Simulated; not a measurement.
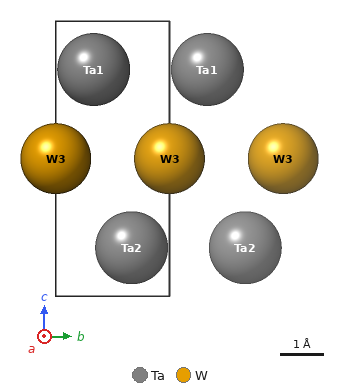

A crystal of Ta₂W (a generated structure, set up in P-3m1), before the relaxation. The picture is a spheres-only view of the cell of the calculation, repeated 1 × 2 × 1 with one cell outlined, seen along the a axis.

Computed with DFT PBE, scalar-relativistic, plane waves, PAW.

The input:
```yaml
crystal:
  lattice:
    - [3.096655715, 0.0, 0.0]
    - [-1.5483278575, 2.681782516, 0.0]
    - [0.0, 0.0, 6.4889677357]
  atoms:
    - { symbol: Ta, position: [0.6666666667, 0.3333333333, 0.8238836915] }
    - { symbol: Ta, position: [0.3333333333, 0.6666666667, 0.1761163085] }
    - { symbol: W, position: [0.0, 0.0, 0.5] }
basis:
  ecutwfc: 420
kpoints:
  mp_grid: { grid: [18, 18, 8] }
hamiltonian:
  xc: pbe
scf:
  occupations: { method: gaussian, width: 0.1 }
output:
  forces: true
  stress: true
  eigenvalues: true
  write_density: true
  write_potential: true
  elf: true
  volumetric_format: npy
relax:
  adjacent_minimum: "off"
  f_tol: 0.01
  max_steps: 80
  cell: { stress_tol: 0.05 }
```

Launched with:
```bash
dft run input.yaml --threads 1 --pin off --max-ram 2560MiB --backend cpu --events-out ev --progress --plain --runs-dir out
```

What does the optimiser find from here?

Answer. The energy falls by 2.3 meV per cell of the calculation in 3 accepted moves (5 points after the start). The largest force component goes from 0.14 to 0.0028 eV/Å. The pressure goes from 0.45 to 0.03 GPa. The line search rejected the trial step at point 1 of the run, counted from 0. The SCF was repeated once at an unchanged geometry on a basis and grid sized afresh for the cell, which shifted the energy by less than 0.05 meV per cell of the calculation at most. The largest moves relative to the cell, 0.009 Å, are those of Ta1 and Ta2. Ta1 goes along −c. W stays in place. The drawn cell changes as follows: a = b 3.097 → 3.093 Å (−0.1 %), c 6.489 → 6.521 Å (+0.5 %); the volume changes by +0.2 %. Among the contacts that change: Ta1–Ta2 2.902 → 2.923 Å. The space group stays P-3m1 (No. 164). Cost: 2.1 min on 1 thread of Intel(R) Xeon(R) Processor @ 2.70GHz, on a shared host, peak memory 0.59 GiB.

History of the run:

```csv
step,"E − E(0), meV/atom","largest force component, eV/Å","pressure, GPa","volume, Å³/atom",note
0,0.00,0.1384,0.45,17.963,
1,2.88,0.3144,-1.03,18.134,rejected
2,-0.74,0.0006,0.03,18.004,
3,-0.75,0.0065,-0.09,18.018,
4,-0.76,0.0028,0.03,18.006,
5,-0.77,0.0028,0.03,18.006,"same geometry, new basis"
```

Final geometry:

```
CELL_PARAMETERS angstrom
3.09276 0.00000 0.00000
-1.54638 2.67841 0.00000
0.00000 0.00000 6.52111
ATOMIC_POSITIONS crystal
Ta 0.66667 0.33333 0.82253
Ta 0.33333 0.66667 0.17747
W 0.00000 0.00000 0.50000
```
